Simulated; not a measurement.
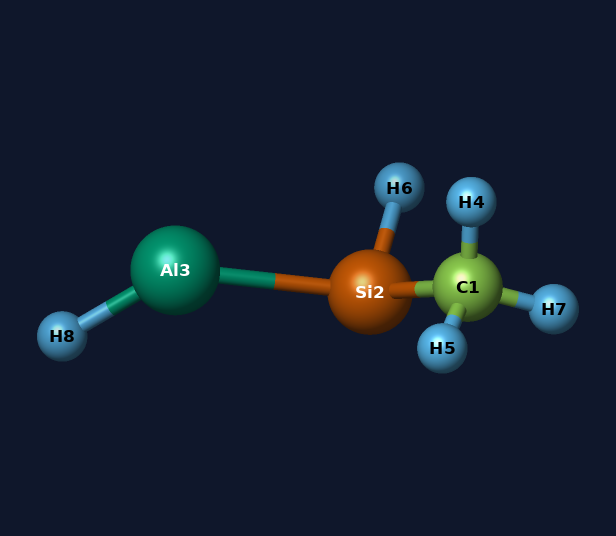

Computed geometry: PBE-D4/def2-SVP optimisation. No frequency run is at hand to confirm it as a minimum.

How are the neighbours of atom 3 arranged?

Al3 has 2 neighbours (Si2 at 2.37, H8 at 1.62 Å); the arrangement is bent.

Describe the coordination of atom 2.

Si2 has 3 neighbours (C1 at 1.92, Al3 at 2.37, H6 at 1.53 Å); the arrangement is trigonal pyramidal.

Describe the coordination of atom 1.

C1 has 4 neighbours (Si2 at 1.92, H4 at 1.11, H5 at 1.11, H7 at 1.11 Å); the arrangement is tetrahedral.

Timing: the run behind this (8 atoms in its input) took 20 s on 2 threads of Arm Neoverse V2. The host was shared, so the time is rough. The program was a development build.
